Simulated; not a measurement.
# SrPb: from a guess to a relaxed structure, part 2 of 3

The task: take a trial cell of SrPb to zero force and stress.

DFT PBE, scalar-relativistic, plane waves, PAW. The steps go on from the part before.

## Step 3: Rough relaxation on the coarse mesh

The input, input.yaml:

```yaml
crystal:
  lattice:
    - [5.206902, 0.0, 0.0]
    - [-2.603451, 4.509309, 0.0]
    - [0.0, 0.0, 14.0]
  atoms:
    - { symbol: Sr, position: [0.33333333, 0.66666667, 0.5] }
    - { symbol: Pb, position: [0.0, 0.0, 0.5] }
  periodic: [true, true, false]
basis:
  ecutwfc: 420
kpoints:
  mp_grid: { grid: [6, 6, 1] }
hamiltonian:
  xc: pbe
scf:
  occupations: { method: gaussian, width: 0.1 }
  lower_state_search: "off"
output:
  forces: true
  stress: true
  eigenvalues: true
relax:
  adjacent_minimum: "off"
  f_tol: 0.04
  max_steps: 70
  cell: { stress_2d_tol: 0.16 }
```

On the command line:

```sh
dft run input.yaml --threads 1 --pin off --max-ram 2048MiB --backend cpu --events-out ev --progress --plain --runs-dir out
```

Output:

```text
Warning: crystal.periodic: the lattice vector that does not repeat stood 0.000° off the slab's normal, 14.000 Å along it as the deck builds it. The run solves the slab on a vector along the normal, 23.800 Å long, with every atom where it was (on the deck's vector they left 14.00 Å outside them, and the widest stretch free of ions among them is 0.00 Å). A fractional position that the run reports is one of the run's cell, which starts as this one, and not of the deck's: it goes into a deck with that cell's vectors. The slab on that cell runs as it stands in a deck that lists each atom with its symbol and moment, types crystal.periodic and leaves out crystal.checkpoint, crystal.saddle_side, crystal.structure_sha256, crystal.space_group, crystal.setting, crystal.reduce_to_primitive, crystal.supercell, crystal.defects and each atom's wyckoff. Where those keys changed the vectors of the plane, lay the indices of each lattice_plane and lattice_line anew on these rows. Along the normal they count this vector already. An outside_sphere can name other atoms there (type this run's as sites). In the order of the run's atom list the slab is: crystal.lattice: [[5.206902, 0.0, 0.0], [-2.603451, 4.509309, 0.0], [0.0, -0.0, 23.8]]; position: [0.3333333299999999, 0.6666666699999999, 0.2941176470588235]; position: [0.0, 0.0, 0.2941176470588235];
Warning: RAYON_NUM_THREADS=1 ignored (pool sized by the plan → 1); use --threads N
crystal.periodic: the lattice vector that does not repeat stood 0.000° off the slab's normal, 14.000 Å along it as the deck builds it. The run solves the slab on a vector along the normal, 23.800 Å long, with every atom where it was (on the deck's vector they left 14.00 Å outside them, and the widest stretch free of ions among them is 0.00 Å). A fractional position that the run reports is one of the run's cell, which starts as this one, and not of the deck's: it goes into a deck with that cell's vectors. The slab on that cell runs as it stands in a deck that lists each atom with its symbol and moment, types crystal.periodic and leaves out crystal.checkpoint, crystal.saddle_side, crystal.structure_sha256, crystal.space_group, crystal.setting, crystal.reduce_to_primitive, crystal.supercell, crystal.defects and each atom's wyckoff. Where those keys changed the vectors of the plane, lay the indices of each lattice_plane and lattice_line anew on these rows. Along the normal they count this vector already. An outside_sphere can name other atoms there (type this run's as sites). In the order of the run's atom list the slab is: crystal.lattice: [[5.206902, 0.0, 0.0], [-2.603451, 4.509309, 0.0], [0.0, -0.0, 23.8]]; position: [0.3333333299999999, 0.6666666699999999, 0.2941176470588235]; position: [0.0, 0.0, 0.2941176470588235];
Engine: dft, aarch64-unknown-linux-gnu
Pseudopotentials: kind: paw
Pseudopotential: Sr, paw, valence charge 10, recommended cutoff 420 eV (normal), Sr.paw
Pseudopotential: Pb, paw, valence charge 14, recommended cutoff 420 eV (normal), Pb.paw
Functional definition: PBE
  parameter kappa = 0.804
  parameter beta = 0.06672455060314922
  exchange = pbe_x(kappa = kappa, mu = beta*pi^2/3)
  correlation = pbe_c(beta = beta)
Crystal: 2 atoms, lattice volume = 558.813 Å³
Basis set: ecut = 420 eV, 10873 PW (Γ), exchange–correlation on 72×72×320 points (8 copies of the dense FFT grid, shifted against one another)
Bands: 16, of which v1, the nominal top of the filled ones, is band 12 counted from 1 (11 counted from 0)
Symmetry: 12 space group operations
Space group: P-6m2 (ITA 187), of the structure as read, at distance tolerance 8.2e-5 Å
k-points: 7 of 36 (time reversal used)
Non-local potential: Sr, projectors of the file, l = 0: 3, l = 1: 2, l = 2: 2
Non-local potential: Pb, projectors of the file, l = 0: 2, l = 1: 2, l = 2: 2, l = 3: 2
PAW form: soft (Blöchl's): semilocal exchange-correlation on the pseudo side does not see the compensation charge
PAW one-centre angular grid: Sr, 110 points (default); XC on 64 Gauss nodes
PAW one-centre angular grid: Pb, 590 points (default); XC on 64 Gauss nodes
Initial density: superposition of atomic densities (neutral atoms: chi_scale 0, normalization atom), corrected by the library's trained network
Initial wavefunctions: pseudopotential atomic-orbital guess
Functional: x = pbe(κ = 0.804, μ = 0.2195149727645171), c = pbe(β = 0.06672455060314922)
SCF iter   1: F=—  HF=-15448.834913 eV  |F-HF|=—  |Δ(HF+E_count)|=         —  Δρ=1.68e-3  dr2=3.62e-2  ethr=1.77e-3  ⟨swp⟩=16.6  Hψ=1292  notcnv=0
preconditioner: auto → LDOS  [metal: Δε(μ)=0.042 eV  Ē_g=2.811 eV  σ=0.100 eV  W_gap=0.23  n_scr=54 (ndim 8)  ℏωp=3.1 eV  f_vac=0.754  D(μ)=8.60/eV (n_scr^D=54)  β→1.0]
SCF iter   2: F=—  HF=-15448.834504 eV  |F-HF|=—  |Δ(HF+E_count)|=   4.09e-4  Δρ=1.17e-3  dr2=1.17e-2  ethr=1.51e-4  ⟨swp⟩=3.1  Hψ=278  notcnv=0
SCF iter   3: F=—  HF=-15448.834845 eV  |F-HF|=—  |Δ(HF+E_count)|=   3.41e-4  Δρ=4.65e-4  dr2=2.47e-3  ethr=4.86e-5  ⟨swp⟩=3.6  Hψ=262  notcnv=0
SCF iter   4: F=—  HF=-15448.835376 eV  |F-HF|=—  |Δ(HF+E_count)|=   5.31e-4  Δρ=2.90e-4  dr2=1.27e-3  ethr=1.03e-5  ⟨swp⟩=2.4  Hψ=178  notcnv=0
SCF iter   5: F=—  HF=-15448.835364 eV  |F-HF|=—  |Δ(HF+E_count)|=   1.25e-5  Δρ=1.74e-4  dr2=4.71e-4  ethr=5.28e-6  ⟨swp⟩=2.0  Hψ=122  notcnv=0
SCF iter   6: F=—  HF=-15448.835320 eV  |F-HF|=—  |Δ(HF+E_count)|=   4.38e-5  Δρ=8.65e-5  dr2=6.50e-5  ethr=1.96e-6  ⟨swp⟩=3.1  Hψ=163  notcnv=0
SCF iter   7: F=—  HF=-15448.835390 eV  |F-HF|=—  |Δ(HF+E_count)|=   7.04e-5  Δρ=2.78e-5  dr2=8.36e-6  ethr=2.71e-7  ⟨swp⟩=2.4  Hψ=204  notcnv=0
SCF iter   8: F=—  HF=-15448.835402 eV  |F-HF|=—  |Δ(HF+E_count)|=   1.18e-5  Δρ=8.20e-6  dr2=7.13e-7  ethr=3.48e-8  ⟨swp⟩=3.6  Hψ=222  notcnv=0
SCF iter   9: F=-15448.835404 eV  HF=-15448.835404 eV  |F-HF|=2.23e-7  |Δ(HF+E_count)|=   2.14e-6  Δρ=2.45e-6  dr2=5.51e-8  ethr=4.17e-10  ⟨swp⟩=12.6  Hψ=961  notcnv=0
SCF 1 converged in 9 iterations: F = -15448.835404 eV  dr2 = 5.51e-8
relax step   1: F+E_penalty+E_count = -15448.83540435 eV  Δ(F+E_penalty+E_count) = +0.000e0 eV  max|allowed force component| = 2.128e-16 eV/Å  Δτ_max = 0.0000 Å  P = +2.255 N/m  Ω = 558.813 Å³  fix = [c, alpha, beta]  reactions: c +0.000 N/m  (9 SCF iters, dr2 threshold 1.00e-7 eV, accepted)
Crystal: 2 atoms, lattice volume = 596.100 Å³
Basis set: ecut = 420 eV, 11557 PW (Γ), exchange–correlation on 72×72×320 points (8 copies of the dense FFT grid, shifted against one another)
Initial density: handed on by an earlier stage of this run
Initial wavefunctions: those handed on with the density
iter 1 solved again at ethr=5.69e-5 eV; its pass at ethr=3.10e-3 eV (dr2=1.37e-2 eV) is discarded
SCF iter   1: F=—  HF=-15449.006782 eV  |F-HF|=—  |Δ(HF+E_count)|=         —  Δρ=1.25e-3  dr2=1.41e-2  ethr=5.69e-5  ⟨swp⟩=2.3  Hψ=1167  notcnv=0
preconditioner: auto → LDOS  [metal: Δε(μ)=0.042 eV  Ē_g=2.592 eV  σ=0.100 eV  W_gap=0.23  n_scr=54 (ndim 8)  ℏωp=3.0 eV  f_vac=0.764  D(μ)=13.56/eV (n_scr^D=80)  β→1.0]
SCF iter   2: F=—  HF=-15449.005275 eV  |F-HF|=—  |Δ(HF+E_count)|=   1.51e-3  Δρ=1.08e-3  dr2=1.37e-2  ethr=5.69e-5  ⟨swp⟩=2.1  Hψ=178  notcnv=0
SCF iter   3: F=—  HF=-15449.004543 eV  |F-HF|=—  |Δ(HF+E_count)|=   7.32e-4  Δρ=1.75e-4  dr2=5.20e-4  ethr=5.69e-5  ⟨swp⟩=3.0  Hψ=200  notcnv=0
SCF iter   4: F=—  HF=-15449.004665 eV  |F-HF|=—  |Δ(HF+E_count)|=   1.22e-4  Δρ=1.25e-4  dr2=2.31e-4  ethr=2.17e-6  ⟨swp⟩=2.3  Hψ=195  notcnv=0
SCF iter   5: F=—  HF=-15449.004718 eV  |F-HF|=—  |Δ(HF+E_count)|=   5.26e-5  Δρ=7.07e-5  dr2=8.12e-5  ethr=9.63e-7  ⟨swp⟩=2.7  Hψ=187  notcnv=0
SCF iter   6: F=—  HF=-15449.004792 eV  |F-HF|=—  |Δ(HF+E_count)|=   7.45e-5  Δρ=4.41e-5  dr2=3.27e-5  ethr=3.38e-7  ⟨swp⟩=3.1  Hψ=178  notcnv=0
SCF iter   7: F=—  HF=-15449.004789 eV  |F-HF|=—  |Δ(HF+E_count)|=   2.73e-6  Δρ=2.52e-5  dr2=1.12e-5  ethr=1.36e-7  ⟨swp⟩=2.4  Hψ=150  notcnv=0
SCF iter   8: F=—  HF=-15449.004789 eV  |F-HF|=—  |Δ(HF+E_count)|=   4.79e-7  Δρ=1.06e-5  dr2=1.24e-6  ethr=4.67e-8  ⟨swp⟩=3.3  Hψ=212  notcnv=0
iter 9 did not close the SCF: its close was put off until two iterations running show no level that it waits for move by more than its bar (scf_convergence_deferred on its scf_iter line)
SCF iter   9: F=-15449.004792 eV  HF=-15449.004791 eV  |F-HF|=8.66e-7  |Δ(HF+E_count)|=   2.16e-6  Δρ=5.16e-6  dr2=1.86e-7  ethr=8.33e-10  ⟨swp⟩=9.1  Hψ=797  notcnv=0
iter 10 did not close the SCF: its close was put off until two iterations running show no level that it waits for move by more than its bar (scf_convergence_deferred on its scf_iter line)
SCF iter  10: F=-15449.004792 eV  HF=-15449.004792 eV  |F-HF|=4.00e-7  |Δ(HF+E_count)|=   5.46e-7  Δρ=2.30e-6  dr2=1.93e-8  ethr=7.77e-10  ⟨swp⟩=4.4  Hψ=560  notcnv=0
SCF iter  11: F=-15449.004792 eV  HF=-15449.004792 eV  |F-HF|=4.89e-8  |Δ(HF+E_count)|=   3.60e-7  Δρ=7.65e-7  dr2=2.89e-9  ethr=8.04e-11  ⟨swp⟩=3.9  Hψ=487  notcnv=0
SCF 2 converged in 11 iterations: F = -15449.004792 eV  dr2 = 2.89e-9
relax step   2: F+E_penalty+E_count = -15449.00479204 eV  Δ(F+E_penalty+E_count) = -1.694e-1 eV  max|allowed force component| = 2.128e-16 eV/Å  Δτ_max = 0.0000 Å  P = +1.292 N/m  Ω = 596.100 Å³  energy of the carried Pulay correction = -2.840e-4 eV  fix = [c, alpha, beta]  reactions: c +0.000 N/m  (11 SCF iters, dr2 threshold 2.00e-7 eV, accepted)
Crystal: 2 atoms, lattice volume = 652.355 Å³
Basis set: ecut = 420 eV, 12751 PW (Γ), exchange–correlation on 72×72×320 points (8 copies of the dense FFT grid, shifted against one another)
iter 1 solved again at ethr=2.23e-4 eV; its pass at ethr=3.10e-3 eV (dr2=5.35e-2 eV) is discarded
SCF iter   1: F=—  HF=-15449.127879 eV  |F-HF|=—  |Δ(HF+E_count)|=         —  Δρ=2.09e-3  dr2=5.35e-2  ethr=2.23e-4  ⟨swp⟩=2.0  Hψ=1189  notcnv=0
preconditioner: auto → LDOS  [metal: Δε(μ)=0.021 eV  Ē_g=2.496 eV  σ=0.100 eV  W_gap=0.12  n_scr=52 (ndim 8)  ℏωp=2.9 eV  f_vac=0.765  D(μ)=14.64/eV (n_scr^D=80)  β→1.0]
SCF iter   2: F=—  HF=-15449.120319 eV  |F-HF|=—  |Δ(HF+E_count)|=   7.56e-3  Δρ=2.21e-3  dr2=6.20e-2  ethr=2.23e-4  ⟨swp⟩=2.3  Hψ=207  notcnv=0
SCF iter   3: F=—  HF=-15449.119809 eV  |F-HF|=—  |Δ(HF+E_count)|=   5.10e-4  Δρ=3.02e-4  dr2=1.51e-3  ethr=2.23e-4  ⟨swp⟩=3.0  Hψ=199  notcnv=0
SCF iter   4: F=—  HF=-15449.120439 eV  |F-HF|=—  |Δ(HF+E_count)|=   6.30e-4  Δρ=1.89e-4  dr2=6.98e-4  ethr=6.27e-6  ⟨swp⟩=2.9  Hψ=207  notcnv=0
SCF iter   5: F=—  HF=-15449.120777 eV  |F-HF|=—  |Δ(HF+E_count)|=   3.38e-4  Δρ=1.31e-4  dr2=2.71e-4  ethr=2.91e-6  ⟨swp⟩=2.9  Hψ=184  notcnv=0
SCF iter   6: F=—  HF=-15449.120851 eV  |F-HF|=—  |Δ(HF+E_count)|=   7.46e-5  Δρ=8.18e-5  dr2=1.29e-4  ethr=1.13e-6  ⟨swp⟩=2.9  Hψ=189  notcnv=0
SCF iter   7: F=—  HF=-15449.120910 eV  |F-HF|=—  |Δ(HF+E_count)|=   5.88e-5  Δρ=4.70e-5  dr2=4.54e-5  ethr=5.37e-7  ⟨swp⟩=2.6  Hψ=174  notcnv=0
SCF iter   8: F=—  HF=-15449.120914 eV  |F-HF|=—  |Δ(HF+E_count)|=   3.58e-6  Δρ=2.04e-5  dr2=7.36e-6  ethr=1.89e-7  ⟨swp⟩=2.7  Hψ=196  notcnv=0
SCF iter   9: F=—  HF=-15449.120916 eV  |F-HF|=—  |Δ(HF+E_count)|=   2.89e-6  Δρ=8.23e-6  dr2=3.65e-7  ethr=3.07e-8  ⟨swp⟩=2.6  Hψ=159  notcnv=0
SCF iter  10: F=-15449.120919 eV  HF=-15449.120919 eV  |F-HF|=5.91e-7  |Δ(HF+E_count)|=   2.27e-6  Δρ=4.11e-6  dr2=8.00e-8  ethr=8.33e-10  ⟨swp⟩=11.3  Hψ=735  notcnv=0
SCF 3 converged in 10 iterations: F = -15449.120919 eV  dr2 = 8.00e-8
relax step   3: F+E_penalty+E_count = -15449.12091933 eV  Δ(F+E_penalty+E_count) = -1.161e-1 eV  max|allowed force component| = 2.128e-16 eV/Å  Δτ_max = 0.0000 Å  P = +0.348 N/m  Ω = 652.355 Å³  energy of the carried Pulay correction = -6.795e-4 eV  fix = [c, alpha, beta]  reactions: c +0.000 N/m  (10 SCF iters, dr2 threshold 2.00e-7 eV, accepted)
Crystal: 2 atoms, lattice volume = 687.729 Å³
Basis set: ecut = 420 eV, 13495 PW (Γ), exchange–correlation on 72×72×320 points (8 copies of the dense FFT grid, shifted against one another)
iter 1 solved again at ethr=3.66e-5 eV; its pass at ethr=3.10e-3 eV (dr2=8.79e-3 eV) is discarded
SCF iter   1: F=—  HF=-15449.132308 eV  |F-HF|=—  |Δ(HF+E_count)|=         —  Δρ=8.54e-4  dr2=8.77e-3  ethr=3.66e-5  ⟨swp⟩=2.6  Hψ=1179  notcnv=0
preconditioner: auto → LDOS  [metal: Δε(μ)=0.022 eV  Ē_g=2.387 eV  σ=0.100 eV  W_gap=0.12  n_scr=52 (ndim 8)  ℏωp=2.8 eV  f_vac=0.762  D(μ)=14.84/eV (n_scr^D=80)  β→1.0]
SCF iter   2: F=—  HF=-15449.132175 eV  |F-HF|=—  |Δ(HF+E_count)|=   1.33e-4  Δρ=8.58e-4  dr2=1.07e-2  ethr=3.65e-5  ⟨swp⟩=2.0  Hψ=170  notcnv=0
SCF iter   3: F=—  HF=-15449.131127 eV  |F-HF|=—  |Δ(HF+E_count)|=   1.05e-3  Δρ=1.54e-4  dr2=4.73e-4  ethr=3.65e-5  ⟨swp⟩=2.9  Hψ=176  notcnv=0
SCF iter   4: F=—  HF=-15449.131299 eV  |F-HF|=—  |Δ(HF+E_count)|=   1.72e-4  Δρ=9.45e-5  dr2=2.03e-4  ethr=1.97e-6  ⟨swp⟩=2.6  Hψ=180  notcnv=0
SCF iter   5: F=—  HF=-15449.131444 eV  |F-HF|=—  |Δ(HF+E_count)|=   1.45e-4  Δρ=6.81e-5  dr2=7.74e-5  ethr=8.45e-7  ⟨swp⟩=2.4  Hψ=177  notcnv=0
SCF iter   6: F=—  HF=-15449.131478 eV  |F-HF|=—  |Δ(HF+E_count)|=   3.43e-5  Δρ=4.41e-5  dr2=4.12e-5  ethr=3.23e-7  ⟨swp⟩=2.7  Hψ=175  notcnv=0
SCF iter   7: F=—  HF=-15449.131476 eV  |F-HF|=—  |Δ(HF+E_count)|=   1.82e-6  Δρ=2.38e-5  dr2=1.14e-5  ethr=1.72e-7  ⟨swp⟩=2.6  Hψ=165  notcnv=0
SCF iter   8: F=—  HF=-15449.131480 eV  |F-HF|=—  |Δ(HF+E_count)|=   3.30e-6  Δρ=1.01e-5  dr2=2.00e-6  ethr=4.74e-8  ⟨swp⟩=2.7  Hψ=176  notcnv=0
SCF iter   9: F=-15449.131481 eV  HF=-15449.131480 eV  |F-HF|=8.33e-7  |Δ(HF+E_count)|=   6.55e-7  Δρ=4.23e-6  dr2=9.53e-8  ethr=8.33e-10  ⟨swp⟩=9.0  Hψ=760  notcnv=0
SCF 4 converged in 9 iterations: F = -15449.131481 eV  dr2 = 9.53e-8
relax step   4: F+E_penalty+E_count = -15449.13148103 eV  Δ(F+E_penalty+E_count) = -1.056e-2 eV  max|allowed force component| = 6.754e-16 eV/Å  Δτ_max = 0.0000 Å  P = -0.101 N/m  Ω = 687.729 Å³  energy of the carried Pulay correction = -9.101e-4 eV  fix = [c, alpha, beta]  reactions: c -0.000 N/m  (9 SCF iters, dr2 threshold 2.00e-7 eV, accepted)
Basis set: ecut = 420 eV, 13495 PW (Γ), exchange–correlation on 80×80×320 points (8 copies of the dense FFT grid, shifted against one another)
Initial wavefunctions: pseudopotential atomic-orbital guess (no wavefunctions were taken with the density)
iter 1 solved again at ethr=9.55e-7 eV; its pass at ethr=3.10e-3 eV (dr2=2.29e-4 eV) is discarded
SCF iter   1: F=—  HF=-15449.132787 eV  |F-HF|=—  |Δ(HF+E_count)|=         —  Δρ=3.46e-5  dr2=1.29e-6  ethr=9.55e-7  ⟨swp⟩=5.0  Hψ=1558  notcnv=0
preconditioner: auto → LDOS  [metal: Δε(μ)=0.018 eV  Ē_g=2.375 eV  σ=0.100 eV  W_gap=0.10  n_scr=52 (ndim 8)  ℏωp=2.8 eV  f_vac=0.760  D(μ)=15.29/eV (n_scr^D=80)  β→1.0]
SCF iter   2: F=—  HF=-15449.132966 eV  |F-HF|=—  |Δ(HF+E_count)|=   1.80e-4  Δρ=4.01e-6  dr2=1.52e-7  ethr=5.40e-9  ⟨swp⟩=4.3  Hψ=313  notcnv=0
SCF iter   3: F=—  HF=-15449.132966 eV  |F-HF|=—  |Δ(HF+E_count)|=   8.09e-8  Δρ=2.03e-6  dr2=3.21e-8  ethr=6.32e-10  ⟨swp⟩=2.1  Hψ=203  notcnv=0
SCF iter   4: F=—  HF=-15449.132966 eV  |F-HF|=—  |Δ(HF+E_count)|=   2.06e-8  Δρ=7.90e-7  dr2=1.43e-8  ethr=1.34e-10  ⟨swp⟩=3.0  Hψ=195  notcnv=0
SCF iter   5: F=—  HF=-15449.132966 eV  |F-HF|=—  |Δ(HF+E_count)|=   4.69e-8  Δρ=7.63e-7  dr2=7.04e-9  ethr=5.96e-11  ⟨swp⟩=2.6  Hψ=207  notcnv=0
SCF iter   6: F=—  HF=-15449.132966 eV  |F-HF|=—  |Δ(HF+E_count)|=   5.15e-8  Δρ=3.91e-7  dr2=2.42e-9  ethr=2.93e-11  ⟨swp⟩=2.7  Hψ=181  notcnv=0
SCF iter   7: F=—  HF=-15449.132966 eV  |F-HF|=—  |Δ(HF+E_count)|=   4.60e-9  Δρ=2.84e-7  dr2=1.41e-9  ethr=1.01e-11  ⟨swp⟩=3.0  Hψ=207  notcnv=0
SCF iter   8: F=—  HF=-15449.132966 eV  |F-HF|=—  |Δ(HF+E_count)|=  2.00e-11  Δρ=1.43e-7  dr2=4.50e-10  ethr=5.88e-12  ⟨swp⟩=3.0  Hψ=189  notcnv=0
SCF iter   9: F=-15449.132966 eV  HF=-15449.132966 eV  |F-HF|=1.33e-10  |Δ(HF+E_count)|=  9.11e-10  Δρ=6.81e-8  dr2=8.32e-11  ethr=1.00e-12  ⟨swp⟩=11.4  Hψ=701  notcnv=0
SCF 5 converged in 9 iterations: F = -15449.132966 eV  dr2 = 8.32e-11
relax step   5: F+E_penalty+E_count = -15449.13296627 eV  Δ(F+E_penalty+E_count) = -1.485e-3 eV  max|allowed force component| = 6.754e-16 eV/Å  Δτ_max = 0.0000 Å  P = -0.087 N/m  Ω = 687.729 Å³  fix = [c, alpha, beta]  reactions: c -0.000 N/m  stress off target by 8.72e-2 N/m on what of the cell is left free  SCF on the basis re-selected at this cell (its energy is not comparable with the rows above)  (9 SCF iters)
basis re-selected at this cell: Δ(F+E_penalty+E_count) = -1.485e-3 eV, ΔP = +0.013 N/m vs the last step (what re-selecting the basis moved, of the pressure what is left beyond the Pulay correction that the steps carried, after the strain that the cell walked since its last selection, with what the two solves' SCF thresholds leave and, on support functions, any second-order correction that the steps lacked; it is no measure of the basis error at this ecutwfc). The dense FFT grid was sized anew with the basis: this SCF ran on 40×40×160 points, the steps before it on 36×36×160, so part of this shift can come from that change (see relax.cell in the input reference). This SCF's stress stands 8.72e-2 N/m from its target on what of the cell is left free (relax.cell.stress_2d_tol is 1.60e-1 N/m) and its largest allowed force component is 6.75e-16 eV/Å (relax.f_tol is 4.00e-2 eV/Å): within both
SCF converged after 9 iterations
Free energy (F): -15449.132966 eV
Harris-Foulkes:  -15449.132966 eV  (|F-HF|=1.33e-10)
Internal energy: -15449.056498 eV  (E = F + TS)
E sigma→0 (E₀):  -15449.094732 eV
Entropy (-TS):   -0.076468 eV (-38.234 meV/atom)
Fermi energy:    -3.500092 eV
--- Per-component energies (eV) ---
  E_band       = -448.114523
  E_kinetic    = 531.666950
  E_local      = -11762.130830  (includes V_loc(G=0)·N_el)
  E_nonlocal   = 551.707478
  E_hartree    = 5449.515027
  E_xc         = -390.144823
  E_vxc        = -289.357769  (∫ρ·V_xc dr)
  E_paw        = -13102.306159  (= ΣΔE_a)
  E_vpaw       = -379.030616  (= ΣTr[D̂ρ^β])
  E_aug_tail   = 0.000047  (compensation charges beyond the density's cutoff)
  E_ewald      = 3272.635813
  E_smearing   = -0.076468  (= −TS)
  E_closure    = -0.000000  (closes the sum)
  Σ components = -15449.132966   (vs F -15449.132966, Δ=0.00e0)
--- Forces (eV/Å), atoms counted from 1 ---
  atom   1  Sr     0.00000000    -0.00000000     0.00000000
  atom   2  Pb    -0.00000000     0.00000000    -0.00000000
  max |Σ_I F_I| component: 8.70e-16 eV/Å
--- 2D stress c σ (N/m, compression-positive) ---
       -0.087177       0.000000      -0.000000
        0.000000      -0.087177      -0.000000
       -0.000000      -0.000000      -0.000000
  P = ½ c Tr σ = -0.0872 N/m
--- Band table (eV; the first three rows and the last of 7) ---
  k-point 0: bands = ["-39.9262", "-22.0480", "-21.8700", "-21.8700", "-19.9062", "-19.8658", "-19.8658", "-19.7604", "-19.7604", "-11.3684", "-3.6629", "-3.6629", "-3.6205", "-2.3307", "-0.5451", "-0.4582"]
  k-point 1: bands = ["-39.9262", "-22.0482", "-21.8701", "-21.8682", "-19.9037", "-19.8658", "-19.8653", "-19.7677", "-19.7639", "-11.3213", "-4.0413", "-3.5826", "-3.5788", "-1.9224", "-0.5735", "-0.5158"]
  k-point 2: bands = ["-39.9261", "-22.0486", "-21.8702", "-21.8645", "-19.8977", "-19.8659", "-19.8644", "-19.7832", "-19.7709", "-11.2246", "-4.4832", "-3.4964", "-3.3899", "-1.4827", "-0.7449", "-0.7143"]
  k-point 6: bands = ["-39.9261", "-22.0489", "-21.8707", "-21.8612", "-19.8926", "-19.8662", "-19.8635", "-19.7904", "-19.7813", "-11.1503", "-4.4304", "-3.7975", "-3.4080", "-1.2046", "-1.0670", "-1.0447"]
--- Relaxed structure (4 steps of the walk, 4 accepted, 1 SCFs on fresh bases) ---
  F+E_penalty+E_count = -15449.13296627 eV   max|allowed force component| = 6.754e-16 eV/Å   (the final SCF, on the basis selected at the relaxed cell)
  cell:  # Å, volume = 687.7294 Å³
    - [5.776370095058815, 3.16118425907956e-17, -2.2069162023578367e-81]
    - [-2.8881850475294075, 5.002483243981667, -2.6313210061755464e-80]
    - [-1.0087496938983184e-80, -1.4470435998716047e-79, 23.8]
  atoms:
    - { symbol: Sr, position: [0.33333333333333326, 0.6666666666666665, 0.29411764705882354] }
    - { symbol: Pb, position: [-1.850371700815422e-17, -2.7755575615628895e-17, 0.29411764705882354] }
```

Wall time 58 s (1 thread of Arm Neoverse V1, shared host); peak memory 0.61 GiB.

The steps of the relaxation:

```
step  energy from step 1 (eV/cell)  largest force component (eV/Å)  area (Å²)
   1                        0.0000                          0.0000     23.480
   2                       -0.1694                          0.0000     25.046
   3                       -0.2855                          0.0000     27.410
   4                       -0.2961                          0.0000     28.896
   5                       -0.2976                          0.0000     28.896
```

Step 1 is the start. The plane-wave basis is chosen anew at step 5, where the geometry repeats and the energy can jump. The program itself set the box along c to 23.8 Å, to cut off the images.

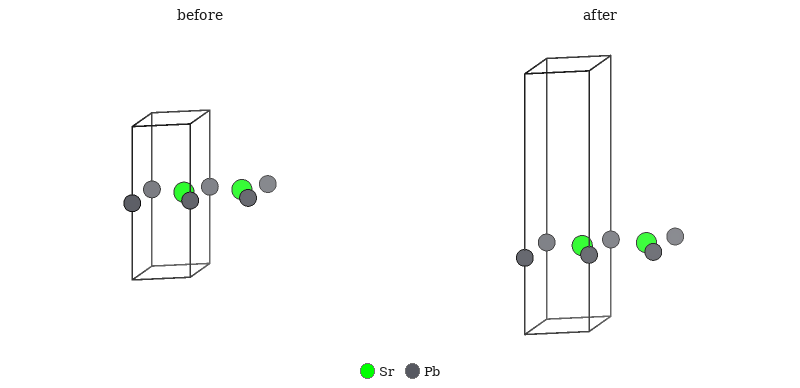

The sheet before (left) and after (right) the relaxation, at one scale.

```
                                                before           after
                                 a (Å)           5.207           5.776
                                 b (Å)           5.207           5.776
                                 γ (°)           120.0           120.0
                        area (Å²/atom)           11.74           14.45
thickness between outermost nuclei (Å)            0.00            0.00
                 shortest distance (Å)           3.006           3.335
                           layer group  p-6m2 (No. 78)  p-6m2 (No. 78)
```

(Part 2 of 3 ends here.)
